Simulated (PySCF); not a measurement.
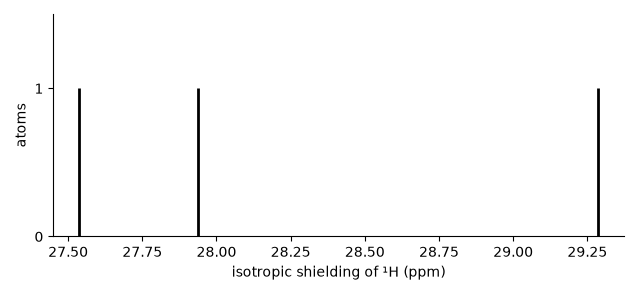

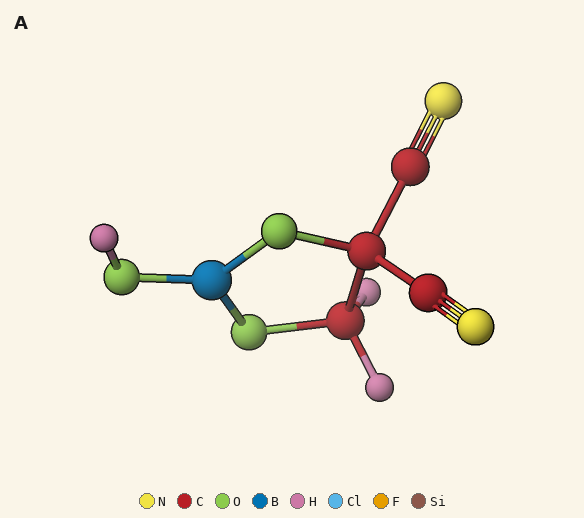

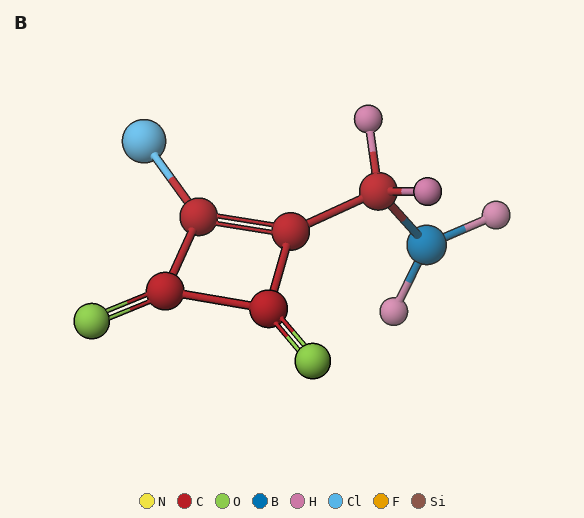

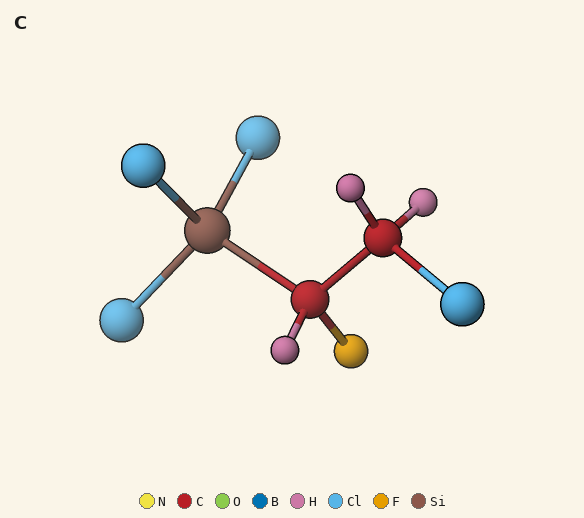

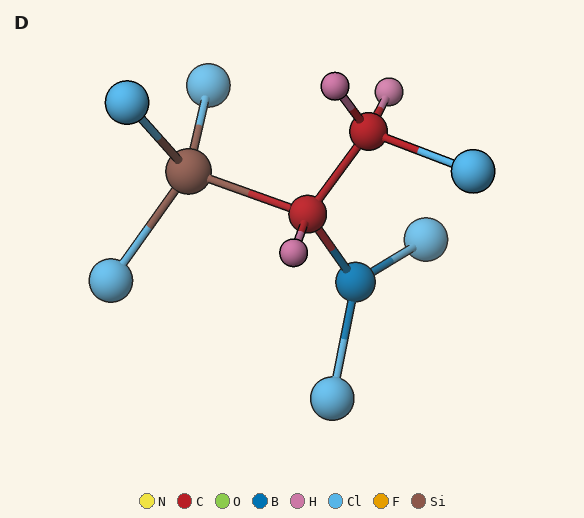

The sticks are computed shieldings of one of the molecules, for one fixed geometry (GFN2-xTB) with near-equal lines merged to their mean. Low shielding means a high chemical shift. Method: GIAO PBE0/pcSseg-1 NMR shielding, non-relativistic, gas phase (PySCF 2.14.0).

### Which molecule gives this pattern?

D, `ClC[C@H](B(Cl)Cl)[Si](Cl)(Cl)Cl`. Its 3 H atoms give lines at 27.54, 27.94, 29.29 ppm.

The geometry is semi-empirical. Around B, Si such bond lengths and angles can be off by a tenth of an ångström or more and by several degrees, and values that hang on the shape move with them.

Time and hardware: 4 timed runs behind this (PBE0/pcSseg-1 NMR shielding; inputs of 11 to 13 atoms) took 30 s to 1.9 min of wall time each, on one thread of Arm Neoverse V1. The hosts were shared, so the times are rough.
